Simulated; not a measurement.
# LiBPt: a trial structure relaxed

The task: take a trial cell of LiBPt to zero force and stress.

Computed with an electronic-structure code (DFT PBE, scalar-relativistic, plane waves, PAW, unless a step's input says otherwise).

**1. The structure to begin with**

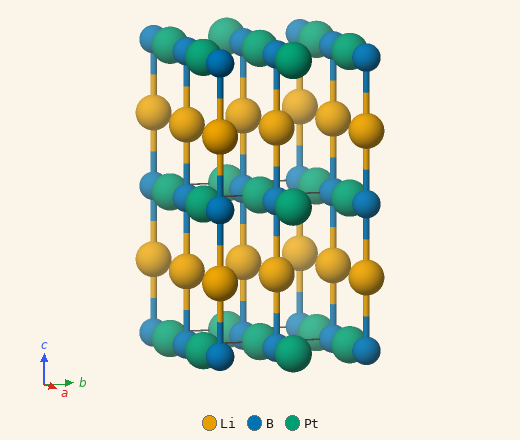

Start, viewed slightly off an axis; lithium amber, boron blue, platinum teal. 2×1×2 cells are drawn. Atoms on the faces are drawn again on the opposite ones. The cell drawn here is the conventional one.

As a file:

```xyz
3
Lattice="1.6215 -2.3740 0.0000 1.6215 2.3740 0.0000 0.0000 0.0000 4.5487" Properties=species:S:1:pos:R:3 pbc="T T T"
Li    0.0000    0.0000    2.2743
B     0.0000    0.0000    0.0000
Pt    1.6215    0.0000    0.0000
```

A structure generator made this guess: random cell by space group and Wyckoff sites (Cmmm, No. 65). The dimensions are guesses.

**2. A first look at the guess**

input.yaml reads:

```yaml
crystal:
  lattice:
    - [1.62145607, -2.37395787, 0.0]
    - [1.62145607, 2.37395787, 0.0]
    - [0.0, 0.0, 4.5486534]
  atoms:
    - { symbol: Li, position: [0.0, 0.0, 0.5] }
    - { symbol: B, position: [0.0, 0.0, 0.0] }
    - { symbol: Pt, position: [0.5, 0.5, 0.0] }
basis:
  ecutwfc: 420
kpoints:
  mp_grid: { grid: [6, 6, 4] }
hamiltonian:
  xc: pbe
scf:
  occupations: { method: gaussian, width: 0.1 }
  lower_state_search: "off"
output:
  forces: true
  stress: true
  eigenvalues: true
```

The run is started by

```console
> dft run input.yaml --threads 1 --pin off --max-ram 2560MiB --backend cpu --events-out ev --progress --plain --runs-dir out
```

The log of the run, cut to the lines that bear on the results:

```text
Warning: RAYON_NUM_THREADS=1 ignored (pool sized by the plan → 1); use --threads N
[...]
Pseudopotentials: kind: paw
Pseudopotential: Li, paw, valence charge 3, recommended cutoff 420 eV (normal), Li.paw
Pseudopotential: B, paw, valence charge 3, recommended cutoff 420 eV (normal), B.paw
Pseudopotential: Pt, paw, valence charge 18, recommended cutoff 420 eV (normal), Pt.paw
Functional definition: PBE
[...]
Crystal: 3 atoms, lattice volume = 35.018 Å³
Basis set: ecut = 420 eV, 677 PW (Γ), exchange–correlation on 40×40×64 points (8 copies of the dense FFT grid, shifted against one another)
Bands: 16, of which v1, the nominal top of the filled ones, is band 12 counted from 1 (11 counted from 0)
Symmetry: 8 space group operations
Space group: Cmmm (ITA 65), of the structure as read, at distance tolerance 3.3e-5 Å
k-points: 39 of 144
[...]
SCF iter   1: F=—  HF=-12877.888029 eV  |F-HF|=—  |Δ(HF+E_count)|=         —  Δρ=1.78e-2  dr2=1.18e-1  ethr=1.77e-3  ⟨swp⟩=5.3  Hψ=3137  notcnv=0
[...]
SCF iter   7: F=-12877.853513 eV  HF=-12877.853513 eV  |F-HF|=5.93e-10  |Δ(HF+E_count)|=   2.73e-7  Δρ=6.43e-6  dr2=8.52e-9  ethr=4.17e-10  ⟨swp⟩=5.2  Hψ=2988  notcnv=0
[...]
SCF converged after 7 iterations
Free energy (F): -12877.853513 eV
[...]
E sigma→0 (E₀):  -12877.850918 eV
Entropy (-TS):   -0.005191 eV (-1.730 meV/atom)
Fermi energy:    13.836259 eV
[...]
--- Forces (eV/Å), atoms counted from 1 ---
  atom   1  Li     0.00000000     0.00000000     0.00000000
  atom   2  B     -0.00000000     0.00000000     0.00000000
  atom   3  Pt    -0.00000000     0.00000000     0.00000000
[...]
--- Stress (GPa, compression-positive) ---
      255.088006       0.000000       0.000000
        0.000000      20.794038       0.000000
        0.000000       0.000000       2.603811
  P = ⅓ Tr σ = 92.8286 GPa (928.286 kbar)
--- Band table (eV; the first three rows and the last of 39) ---
  k-point 0: bands = ["-86.5799", "-42.1431", "-40.5129", "-40.3495", "-32.5020", "0.1299", "6.2049", "7.2161", "8.2692", "8.8136", "9.2069", "10.7919", "14.4447", "17.1687", "17.7821", "22.6553"]
[...]
```

It took 1.4 s on 1 thread of Intel Xeon 6975P-C (Granite Rapids), shared host; peak memory 0.36 GiB.

The probe gives pressure 92.8 GPa, largest force 0.00 eV/Å, gap on this mesh none (metal). A guess like this is first relaxed loosely on the coarse mesh.

**3. Coarse relaxation**

input.yaml, as its differences from that of step 2:

```diff
@@ -22 +22,6 @@
   eigenvalues: true
+relax:
+  adjacent_minimum: "off"
+  f_tol: 0.04
+  max_steps: 70
+  cell: { stress_tol: 0.4 }
```

The run is started by

```console
> dft run input.yaml --threads 1 --pin off --max-ram 2560MiB --backend cpu --events-out ev --progress --plain --runs-dir out
```

The log of the run:

```text
Warning: RAYON_NUM_THREADS=1 ignored (pool sized by the plan → 1); use --threads N
Engine: dft, x86_64-unknown-linux-gnu
Pseudopotentials: kind: paw
Pseudopotential: Li, paw, valence charge 3, recommended cutoff 420 eV (normal), Li.paw
Pseudopotential: B, paw, valence charge 3, recommended cutoff 420 eV (normal), B.paw
Pseudopotential: Pt, paw, valence charge 18, recommended cutoff 420 eV (normal), Pt.paw
Functional definition: PBE
  parameter kappa = 0.804
  parameter beta = 0.06672455060314922
  exchange = pbe_x(kappa = kappa, mu = beta*pi^2/3)
  correlation = pbe_c(beta = beta)
Crystal: 3 atoms, lattice volume = 35.018 Å³
Basis set: ecut = 420 eV, 677 PW (Γ), exchange–correlation on 40×40×64 points (8 copies of the dense FFT grid, shifted against one another)
Bands: 16, of which v1, the nominal top of the filled ones, is band 12 counted from 1 (11 counted from 0)
Symmetry: 8 space group operations
Space group: Cmmm (ITA 65), of the structure as read, at distance tolerance 3.3e-5 Å
k-points: 39 of 144
Non-local potential: Li, projectors of the file, l = 0: 3, l = 1: 2, l = 2: 1
Non-local potential: B, projectors of the file, l = 0: 2, l = 1: 2, l = 2: 1
Non-local potential: Pt, projectors of the file, l = 0: 3, l = 1: 2, l = 2: 2, l = 3: 1
PAW form: soft (Blöchl's): semilocal exchange-correlation on the pseudo side does not see the compensation charge
PAW one-centre angular grid: Li, 110 points (default); XC on 64 Gauss nodes
PAW one-centre angular grid: B, 110 points (default); XC on 64 Gauss nodes
PAW one-centre angular grid: Pt, 590 points (default); XC on 64 Gauss nodes
Initial density: superposition of atomic densities (neutral atoms: chi_scale 0, normalization atom), corrected by the library's trained network
Initial wavefunctions: pseudopotential atomic-orbital guess
Functional: x = pbe(κ = 0.804, μ = 0.2195149727645171), c = pbe(β = 0.06672455060314922)
SCF iter   1: F=—  HF=-12877.887805 eV  |F-HF|=—  |Δ(HF+E_count)|=         —  Δρ=1.78e-2  dr2=1.18e-1  ethr=1.77e-3  ⟨swp⟩=5.4  Hψ=3121  notcnv=0
preconditioner: auto → none  [insulator: Δε(μ)=0.206 eV  Ē_g=10.602 eV  σ=0.100 eV  W_gap=0.85  n_scr=6 (ndim 8)  ℏωp=23.5 eV  f_vac=0.000  D(μ)=0.43/eV (n_scr^D=2)  ε∞_Penn≈5.9]
SCF iter   2: F=—  HF=-12877.859378 eV  |F-HF|=—  |Δ(HF+E_count)|=   2.84e-2  Δρ=7.34e-3  dr2=2.59e-2  ethr=4.92e-4  ⟨swp⟩=2.2  Hψ=1372  notcnv=0  defer=3
SCF iter   3: F=—  HF=-12877.854132 eV  |F-HF|=—  |Δ(HF+E_count)|=   5.25e-3  Δρ=4.22e-3  dr2=3.92e-3  ethr=1.08e-4  ⟨swp⟩=2.2  Hψ=879  notcnv=0  defer=3
SCF iter   4: F=—  HF=-12877.853692 eV  |F-HF|=—  |Δ(HF+E_count)|=   4.40e-4  Δρ=1.92e-3  dr2=1.09e-3  ethr=1.63e-5  ⟨swp⟩=2.0  Hψ=908  notcnv=0  defer=3
SCF iter   5: F=—  HF=-12877.853487 eV  |F-HF|=—  |Δ(HF+E_count)|=   2.05e-4  Δρ=3.98e-4  dr2=2.90e-5  ethr=4.56e-6  ⟨swp⟩=2.3  Hψ=866  notcnv=0  defer=3
SCF iter   6: F=—  HF=-12877.853513 eV  |F-HF|=—  |Δ(HF+E_count)|=   2.60e-5  Δρ=6.05e-5  dr2=2.59e-6  ethr=1.21e-7  ⟨swp⟩=2.4  Hψ=938  notcnv=0  defer=3
SCF iter   7: F=-12877.853513 eV  HF=-12877.853513 eV  |F-HF|=4.69e-10  |Δ(HF+E_count)|=   2.50e-7  Δρ=6.19e-6  dr2=7.69e-9  ethr=4.17e-10  ⟨swp⟩=5.1  Hψ=2975  notcnv=0
SCF 1 converged in 7 iterations: F = -12877.853513 eV  dr2 = 7.69e-9
relax step   1: F+E_penalty+E_count = -12877.85351290 eV  Δ(F+E_penalty+E_count) = +0.000e0 eV  max|allowed force component| = 4.273e-30 eV/Å  Δτ_max = 0.0000 Å  P = +92.829 GPa  Ω = 35.018 Å³  (7 SCF iters, dr2 threshold 1.00e-7 eV, accepted)
Crystal: 3 atoms, lattice volume = 36.955 Å³
Basis set: ecut = 420 eV, 721 PW (Γ), exchange–correlation on 40×40×64 points (8 copies of the dense FFT grid, shifted against one another)
Initial density: handed on by an earlier stage of this run
Initial wavefunctions: those handed on with the density
iter 1 solved again at ethr=2.31e-4 eV; its pass at ethr=3.10e-3 eV (dr2=5.55e-2 eV) is discarded
SCF iter   1: F=—  HF=-12880.168630 eV  |F-HF|=—  |Δ(HF+E_count)|=         —  Δρ=1.09e-2  dr2=5.78e-2  ethr=2.31e-4  ⟨swp⟩=1.0  Hψ=3755  notcnv=0
preconditioner: auto → none  [insulator: Δε(μ)=0.112 eV  Ē_g=10.059 eV  σ=0.100 eV  W_gap=0.53  n_scr=6 (ndim 8)  ℏωp=22.9 eV  f_vac=0.000  D(μ)=0.83/eV (n_scr^D=2)  ε∞_Penn≈6.2]
SCF iter   2: F=—  HF=-12880.152807 eV  |F-HF|=—  |Δ(HF+E_count)|=   1.58e-2  Δρ=4.55e-3  dr2=6.72e-3  ethr=2.31e-4  ⟨swp⟩=2.1  Hψ=895  notcnv=0
SCF iter   3: F=—  HF=-12880.150972 eV  |F-HF|=—  |Δ(HF+E_count)|=   1.84e-3  Δρ=9.18e-4  dr2=3.94e-4  ethr=2.80e-5  ⟨swp⟩=2.0  Hψ=840  notcnv=0
SCF iter   4: F=—  HF=-12880.150924 eV  |F-HF|=—  |Δ(HF+E_count)|=   4.75e-5  Δρ=2.52e-4  dr2=1.18e-5  ethr=1.64e-6  ⟨swp⟩=2.1  Hψ=862  notcnv=0
SCF iter   5: F=—  HF=-12880.150935 eV  |F-HF|=—  |Δ(HF+E_count)|=   1.12e-5  Δρ=4.00e-5  dr2=5.14e-7  ethr=4.92e-8  ⟨swp⟩=2.5  Hψ=999  notcnv=0
SCF iter   6: F=-12880.150935 eV  HF=-12880.150935 eV  |F-HF|=3.09e-10  |Δ(HF+E_count)|=   1.17e-7  Δρ=7.19e-6  dr2=9.54e-9  ethr=1.25e-9  ⟨swp⟩=6.2  Hψ=2711  notcnv=0
SCF 2 converged in 6 iterations: F = -12880.150935 eV  dr2 = 9.54e-9
relax step   2: F+E_penalty+E_count = -12880.15093532 eV  Δ(F+E_penalty+E_count) = -2.297e0 eV  max|allowed force component| = 6.515e-29 eV/Å  Δτ_max = 0.0000 Å  P = +62.579 GPa  Ω = 36.955 Å³  energy of the carried Pulay correction = -1.608e-3 eV  (6 SCF iters, dr2 threshold 3.00e-7 eV, accepted)
Crystal: 3 atoms, lattice volume = 38.678 Å³
Basis set: ecut = 420 eV, 737 PW (Γ), exchange–correlation on 40×40×64 points (8 copies of the dense FFT grid, shifted against one another)
iter 1 solved again at ethr=1.54e-4 eV; its pass at ethr=3.10e-3 eV (dr2=3.68e-2 eV) is discarded
SCF iter   1: F=—  HF=-12881.737100 eV  |F-HF|=—  |Δ(HF+E_count)|=         —  Δρ=9.05e-3  dr2=3.84e-2  ethr=1.54e-4  ⟨swp⟩=1.0  Hψ=3742  notcnv=0
preconditioner: auto → none  [insulator: Δε(μ)=0.139 eV  Ē_g=9.499 eV  σ=0.100 eV  W_gap=0.57  n_scr=6 (ndim 8)  ℏωp=22.3 eV  f_vac=0.000  D(μ)=1.35/eV (n_scr^D=6)  ε∞_Penn≈6.5]
SCF iter   2: F=—  HF=-12881.727430 eV  |F-HF|=—  |Δ(HF+E_count)|=   9.67e-3  Δρ=3.78e-3  dr2=4.89e-3  ethr=1.54e-4  ⟨swp⟩=1.8  Hψ=709  notcnv=0
SCF iter   3: F=—  HF=-12881.726174 eV  |F-HF|=—  |Δ(HF+E_count)|=   1.26e-3  Δρ=7.70e-4  dr2=3.42e-4  ethr=2.04e-5  ⟨swp⟩=2.1  Hψ=839  notcnv=0
SCF iter   4: F=—  HF=-12881.726131 eV  |F-HF|=—  |Δ(HF+E_count)|=   4.34e-5  Δρ=2.09e-4  dr2=8.23e-6  ethr=1.42e-6  ⟨swp⟩=2.5  Hψ=855  notcnv=0
SCF iter   5: F=—  HF=-12881.726155 eV  |F-HF|=—  |Δ(HF+E_count)|=   2.43e-5  Δρ=2.68e-5  dr2=2.06e-7  ethr=3.43e-8  ⟨swp⟩=2.5  Hψ=999  notcnv=0
SCF iter   6: F=-12881.726155 eV  HF=-12881.726155 eV  |F-HF|=2.50e-9  |Δ(HF+E_count)|=   1.10e-8  Δρ=4.81e-6  dr2=4.18e-9  ethr=8.57e-10  ⟨swp⟩=3.1  Hψ=2528  notcnv=0
SCF 3 converged in 6 iterations: F = -12881.726155 eV  dr2 = 4.18e-9
relax step   3: F+E_penalty+E_count = -12881.72615497 eV  Δ(F+E_penalty+E_count) = -1.575e0 eV  max|allowed force component| = 8.401e-29 eV/Å  Δτ_max = 0.0000 Å  P = +39.836 GPa  Ω = 38.678 Å³  energy of the carried Pulay correction = -2.962e-3 eV  (6 SCF iters, dr2 threshold 3.00e-7 eV, accepted)
[... from here on, the SCF cycles and remarks between the steps are left out ...]
relax step   4: F+E_penalty+E_count = -12882.74189312 eV  Δ(F+E_penalty+E_count) = -1.016e0 eV  max|allowed force component| = 1.808e-29 eV/Å  Δτ_max = 0.0000 Å  P = +22.694 GPa  Ω = 40.179 Å³  energy of the carried Pulay correction = -4.085e-3 eV  (6 SCF iters, dr2 threshold 3.00e-7 eV, accepted)
relax step   5: F+E_penalty+E_count = -12883.35335722 eV  Δ(F+E_penalty+E_count) = -6.115e-1 eV  max|allowed force component| = 1.683e-29 eV/Å  Δτ_max = 0.0000 Å  P = +10.239 GPa  Ω = 41.291 Å³  energy of the carried Pulay correction = -4.878e-3 eV  (6 SCF iters, dr2 threshold 3.00e-7 eV, accepted)
relax step   6: F+E_penalty+E_count = -12883.70317289 eV  Δ(F+E_penalty+E_count) = -3.498e-1 eV  max|allowed force component| = 1.657e-29 eV/Å  Δτ_max = 0.0000 Å  P = +2.537 GPa  Ω = 41.564 Å³  energy of the carried Pulay correction = -5.045e-3 eV  (6 SCF iters, dr2 threshold 3.00e-7 eV, accepted)
relax step   7: F+E_penalty+E_count = -12883.82133316 eV  Δ(F+E_penalty+E_count) = -1.182e-1 eV  max|allowed force component| = 1.708e-29 eV/Å  Δτ_max = 0.0000 Å  P = +2.410 GPa  Ω = 40.227 Å³  energy of the carried Pulay correction = -4.020e-3 eV  (6 SCF iters, dr2 threshold 3.00e-7 eV, accepted)
relax step   8: F+E_penalty+E_count = -12883.82611812 eV  Δ(F+E_penalty+E_count) = -4.785e-3 eV  max|allowed force component| = 1.711e-29 eV/Å  Δτ_max = 0.0000 Å  P = +0.901 GPa  Ω = 40.860 Å³  energy of the carried Pulay correction = -4.504e-3 eV  (6 SCF iters, dr2 threshold 3.00e-7 eV, accepted)
relax step   9: F+E_penalty+E_count = -12883.82665594 eV  Δ(F+E_penalty+E_count) = -5.378e-4 eV  max|allowed force component| = 1.643e-32 eV/Å  Δτ_max = 0.0000 Å  P = -0.360 GPa  Ω = 41.069 Å³  energy of the carried Pulay correction = -4.654e-3 eV  (6 SCF iters, dr2 threshold 3.00e-7 eV, accepted)
relax step  10: F+E_penalty+E_count = -12883.82684204 eV  Δ(F+E_penalty+E_count) = -1.861e-4 eV  max|allowed force component| = 1.643e-32 eV/Å  Δτ_max = 0.0000 Å  P = +0.014 GPa  Ω = 41.025 Å³  energy of the carried Pulay correction = -4.623e-3 eV  (6 SCF iters, dr2 threshold 3.00e-7 eV, accepted)
relax step  11: F+E_penalty+E_count = -12883.96928377 eV  Δ(F+E_penalty+E_count) = -1.424e-1 eV  max|allowed force component| = 2.547e-31 eV/Å  Δτ_max = 0.0000 Å  P = +4.059 GPa  Ω = 41.025 Å³  stress off target by 1.10e1 GPa  SCF on the basis re-selected at this cell (its energy is not comparable with the rows above)  (6 SCF iters)
relax step  12: F+E_penalty+E_count = -12884.00365615 eV  Δ(F+E_penalty+E_count) = -3.437e-2 eV  max|allowed force component| = 2.833e-29 eV/Å  Δτ_max = 0.0000 Å  P = +1.447 GPa  Ω = 41.682 Å³  energy of the carried Pulay correction = -4.335e-4 eV  (6 SCF iters, dr2 threshold 3.00e-7 eV, accepted)
relax step  13: F+E_penalty+E_count = -12884.00938517 eV  Δ(F+E_penalty+E_count) = -5.729e-3 eV  max|allowed force component| = 1.698e-29 eV/Å  Δτ_max = 0.0000 Å  P = -0.014 GPa  Ω = 42.126 Å³  energy of the carried Pulay correction = -7.464e-4 eV  (6 SCF iters, dr2 threshold 3.00e-7 eV, accepted)
iter 1 solved again at ethr=8.91e-8 eV; its pass at ethr=3.10e-3 eV (dr2=2.14e-5 eV) is discarded
SCF iter   1: F=—  HF=-12884.010010 eV  |F-HF|=—  |Δ(HF+E_count)|=         —  Δρ=1.23e-4  dr2=5.92e-7  ethr=8.91e-8  ⟨swp⟩=3.0  Hψ=4477  notcnv=0
preconditioner: auto → none  [metal: Δε(μ)=0.120 eV  Ē_g=8.491 eV  σ=0.100 eV  W_gap=0.49  n_scr=6 (ndim 8)  ℏωp=21.4 eV  f_vac=0.000  D(μ)=0.56/eV (n_scr^D=2)]
SCF iter   2: F=—  HF=-12884.010079 eV  |F-HF|=—  |Δ(HF+E_count)|=   6.97e-5  Δρ=5.95e-5  dr2=1.12e-7  ethr=2.47e-9  ⟨swp⟩=2.0  Hψ=914  notcnv=0
SCF iter   3: F=—  HF=-12884.010087 eV  |F-HF|=—  |Δ(HF+E_count)|=   8.10e-6  Δρ=7.44e-6  dr2=3.90e-9  ethr=4.68e-10  ⟨swp⟩=2.0  Hψ=1077  notcnv=0
iter 4 did not close the SCF: its close was put off for the readings that it lacked (scf_convergence_deferred on its scf_iter line)
SCF iter   4: F=-12884.010087 eV  HF=-12884.010087 eV  |F-HF|=2.04e-9  |Δ(HF+E_count)|=   1.28e-7  Δρ=1.21e-6  dr2=2.07e-10  ethr=1.62e-11  ⟨swp⟩=2.0  Hψ=935  notcnv=0
iter 5 did not close the SCF: its close was put off for the readings that it lacked (scf_convergence_deferred on its scf_iter line)
SCF iter   5: F=-12884.010087 eV  HF=-12884.010087 eV  |F-HF|=4.00e-11  |Δ(HF+E_count)|=   2.10e-9  Δρ=2.13e-7  dr2=8.62e-12  ethr=1.00e-12  ⟨swp⟩=2.7  Hψ=1019  notcnv=0
SCF iter   6: F=-12884.010087 eV  HF=-12884.010087 eV  |F-HF|=1.82e-12  |Δ(HF+E_count)|=  4.00e-11  Δρ=2.12e-8  dr2=1.13e-13  ethr=1.00e-12  ⟨swp⟩=1.7  Hψ=1453  notcnv=0
SCF 14 converged in 6 iterations: F = -12884.010087 eV  dr2 = 1.13e-13
relax step  14: F+E_penalty+E_count = -12884.01008750 eV  Δ(F+E_penalty+E_count) = -7.023e-4 eV  max|allowed force component| = 3.287e-32 eV/Å  Δτ_max = 0.0000 Å  P = -0.028 GPa  Ω = 42.126 Å³  stress off target by 2.14e-1 GPa  SCF on the basis re-selected at this cell (its energy is not comparable with the rows above)  (6 SCF iters)
basis re-selected at this cell: Δ(F+E_penalty+E_count) = -7.023e-4 eV, ΔP = -0.014 GPa vs the last step (what re-selecting the basis moved, of the pressure what is left beyond the Pulay correction that the steps carried, after the strain that the cell walked since its last selection, with what the two solves' SCF thresholds leave and, on support functions, any second-order correction that the steps lacked; it is no measure of the basis error at this ecutwfc). This SCF's stress stands 2.14e-1 GPa from its target on what of the cell is left free (relax.cell.stress_tol is 4.00e-1 GPa) and its largest allowed force component is 3.29e-32 eV/Å (relax.f_tol is 4.00e-2 eV/Å): within both
SCF converged after 6 iterations
Free energy (F): -12884.010087 eV
Harris-Foulkes:  -12884.010087 eV  (|F-HF|=1.82e-12)
Internal energy: -12884.007295 eV  (E = F + TS)
E sigma→0 (E₀):  -12884.008691 eV
Entropy (-TS):   -0.002792 eV (-0.931 meV/atom)
Fermi energy:    10.724814 eV
--- Per-component energies (eV) ---
  E_band       = -418.587149
  E_kinetic    = 704.399315
  E_local      = -2879.390346  (includes V_loc(G=0)·N_el)
  E_nonlocal   = 178.218861
  E_hartree    = 1118.283669
  E_xc         = -303.959491
  E_vxc        = -353.868937  (∫ρ·V_xc dr)
  E_paw        = -9553.664052  (= ΣΔE_a)
  E_vpaw       = -304.513587  (= ΣTr[D̂ρ^β])
  E_aug_tail   = 0.000196  (compensation charges beyond the density's cutoff)
  E_ewald      = -2147.895448
  E_smearing   = -0.002792  (= −TS)
  E_closure    = 0.000000  (closes the sum)
  Σ components = -12884.010087   (vs F -12884.010087, Δ=0.00e0)
--- Forces (eV/Å), atoms counted from 1 ---
  atom   1  Li    -0.00000000     0.00000000     0.00000000
  atom   2  B      0.00000000     0.00000000     0.00000000
  atom   3  Pt     0.00000000     0.00000000     0.00000000
  max |Σ_I F_I| component: 4.93e-32 eV/Å
--- Stress (GPa, compression-positive) ---
        0.095576      -0.000000       0.000000
       -0.000000      -0.213675       0.000000
        0.000000       0.000000       0.035154
  P = ⅓ Tr σ = -0.0276 GPa (-0.276 kbar)
--- Band table (eV; the first three rows and the last of 39) ---
  k-point 0: bands = ["-88.3423", "-42.6712", "-42.6684", "-42.3174", "-35.8408", "-0.5909", "5.0243", "6.3421", "7.5014", "7.5604", "7.9839", "7.9895", "11.8990", "11.9020", "14.8450", "20.3796"]
  k-point 1: bands = ["-88.3423", "-42.6712", "-42.6684", "-42.3176", "-35.8407", "-0.5655", "5.0310", "6.3755", "7.5022", "7.5066", "7.9515", "7.9572", "11.9582", "11.9611", "14.8006", "20.0927"]
  k-point 2: bands = ["-88.3423", "-42.6712", "-42.6684", "-42.3177", "-35.8406", "-0.5401", "5.0376", "6.4446", "7.4034", "7.5030", "7.9199", "7.9257", "12.0171", "12.0200", "14.8344", "19.7186"]
  k-point 38: bands = ["-88.3365", "-42.7573", "-42.7548", "-42.3021", "-35.8283", "1.3214", "6.3744", "6.3750", "7.9879", "7.9998", "8.1378", "9.2431", "10.9062", "13.4851", "14.1700", "15.4029"]
--- Relaxed structure (12 steps of the walk, 12 accepted, 2 SCFs on fresh bases) ---
  F+E_penalty+E_count = -12884.01008750 eV   max|allowed force component| = 3.287e-32 eV/Å   (the final SCF, on the basis selected at the relaxed cell)
  cell:  # Å, volume = 42.1262 Å³
    - [2.1500437690356926, -2.152799051872117, 0.0]
    - [2.1500437690356926, 2.152799051872117, 0.0]
    - [0.0, 0.0, 4.550633270255742]
  atoms:
    - { symbol: Li, position: [-5.548377328713717e-36, -5.548377328713717e-36, 0.5] }
    - { symbol: B, position: [2.2812143720843853e-36, 2.2812143720843853e-36, 0.0] }
    - { symbol: Pt, position: [0.5, 0.5, 0.0] }
```

Wall time 17 s (1 thread of Intel Xeon 6975P-C (Granite Rapids), shared host); peak memory 0.38 GiB.

The steps of the relaxation:

```csv
step,E - E(step 1) (eV/cell),largest force component (eV/Å),pressure (GPa),volume (Å³)
1,0.0000,0.0000,92.83,35.02
2,-2.2974,0.0000,62.58,36.95
3,-3.8726,0.0000,39.84,38.68
4,-4.8884,0.0000,22.69,40.18
5,-5.4998,0.0000,10.24,41.29
6,-5.8497,0.0000,2.54,41.56
7,-5.9678,0.0000,2.41,40.23
8,-5.9726,0.0000,0.90,40.86
9,-5.9731,0.0000,-0.36,41.07
10,-5.9733,0.0000,0.01,41.02
11,-6.1158,0.0000,4.06,41.02
12,-6.1501,0.0000,1.45,41.68
13,-6.1559,0.0000,-0.01,42.13
14,-6.1566,0.0000,-0.03,42.13
```

Step 1 is the start. Steps 11, 14 each repeat the geometry before them on a plane-wave basis chosen anew, so the energy can jump there without any move.

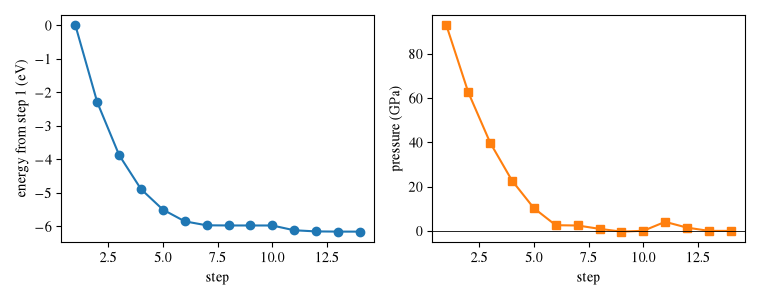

Energy and pressure along the relaxation.

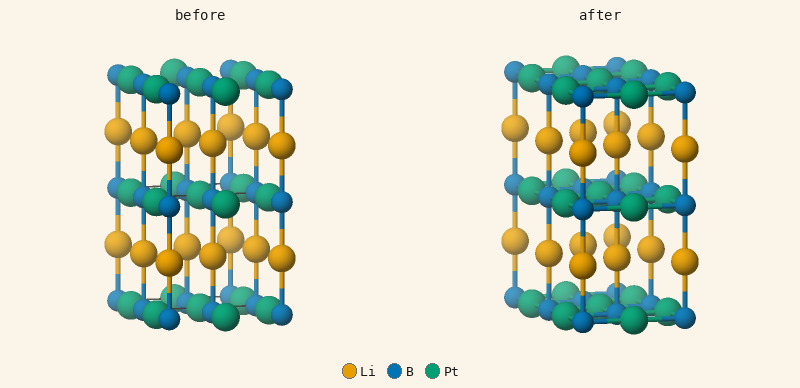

The structure before (left) and after (right) the relaxation, drawn at the same scale.

Lengths and angles in the start's conventional setting:

|  | before | after | change |
| --- | --- | --- | --- |
| a (Å) | 3.243 | 4.300 | +32.6 % |
| b (Å) | 4.748 | 4.306 | -9.3 % |
| c (Å) | 4.549 | 4.551 | 0.0 % |
| volume (Å³/atom) | 11.67 | 14.04 | +20.3 % |
| shortest distance (Å) | 1.621 | 2.150 | +32.6 % |
| space group (0.01 Å) | Cmmm | P4/mmm | changed |

The run keeps the 8 symmetry operations of the start, so it could not have lowered the symmetry.

[end of part 1 of 2]
